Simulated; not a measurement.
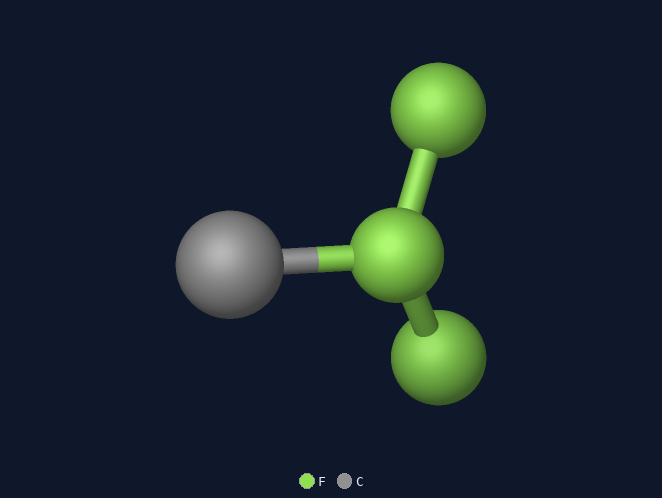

The structure as it stands in the input.

Input file:

```yaml
crystal:
  periodic: [false, false, false]
  atoms:
    - {symbol: F, position_ang: [-1.125490, 0.017623, 0.217961]}
    - {symbol: C, position_ang: [0.658928, -1.044921, 0.227320]}
    - {symbol: F, position_ang: [-0.039524, -0.059504, -0.286748]}
    - {symbol: F, position_ang: [0.552440, 0.981708, -0.212871]}
basis:
  gaussian: {orbitals: def2-SVP}
magnetization: {spin_polarized: true, initial_magnetization: 1}
hamiltonian: {xc: pbe, dispersion: d4}
relax: {f_tol: 0.03, max_steps: 250}
```

Command:

```sh
dft run in.yaml --threads 2 --pin off --events-out ev --progress --plain --max-ram 4352MiB
```

Result (its end):

```
602 factors; their error is unknown
mean field -9169.82627726 eV, -336.9849001580 hartree, gradient 1.5e-5 eV, S^2 0.751113; 1 other end points of the search recorded, 0 dependent functions left out
the calculation of the forces begins
reference -9169.82628913 eV, -336.9849005942 hartree; 17, 16 occupied and 39, 40 virtual orbitals, 602 factors
Total energy: -9169.86377624 eV, -336.9862782197 hartree
Atom 0 at    -1.133269     0.036566     0.534538 Å, force    -0.003343     0.005376    -0.001449 eV/Å
Atom 1 at     0.136314    -0.182176     0.210725 Å, force     0.013409    -0.008890    -0.004213 eV/Å
Atom 2 at     0.234278    -0.916816    -0.892017 Å, force    -0.004242    -0.000366     0.002374 eV/Å
Atom 3 at     0.809032     0.957332     0.092416 Å, force    -0.005824     0.003880     0.003288 eV/Å
Dipole moment:     0.006779    -0.008743     0.013165 e Å
```

Time and hardware: the run behind this (4 atoms in its input) needed 32 s (wall time) on 2 threads of Arm Neoverse V1. The host was shared, so the time is rough. The program was a development build.
